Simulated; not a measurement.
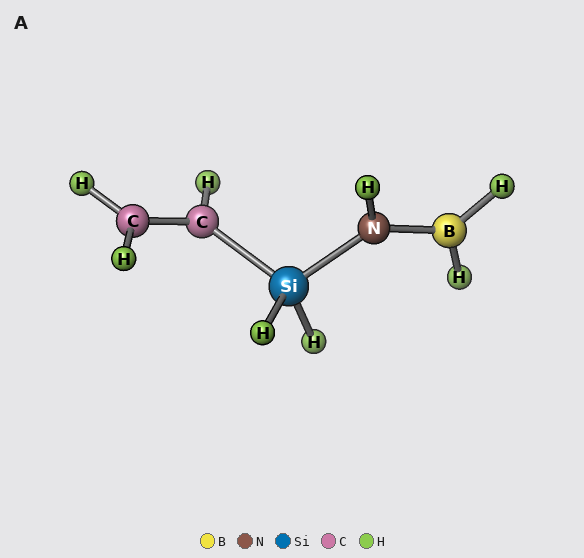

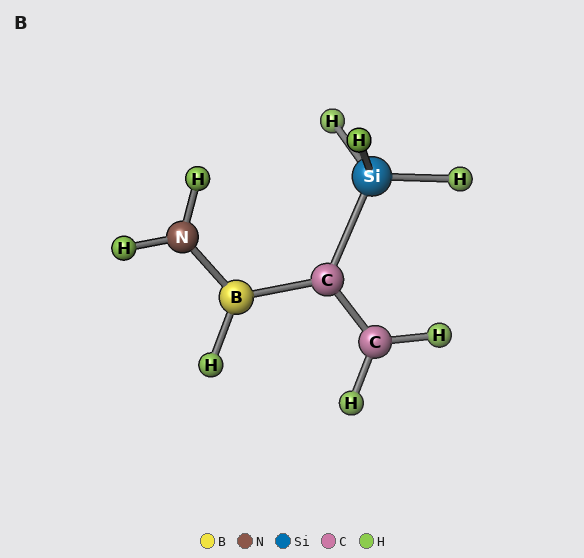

2 stationary structures of one formula. Geometries: PBE0-D4/def2-TZVP. Electronic energies: CCSD(T)/CBS (MP2 limit from def2-TZVPP and def2-QZVPP plus CCSD(T) − MP2), without zero-point energy. Each is one conformer, not always the lowest.

**Rank them by energy, lowest first.**

A is lowest (a minimum); B lies 6.6 kcal/mol above it (a saddle point of order 1). A is `BN[SiH2]C=C`, B is `C=C([SiH3])BN`.
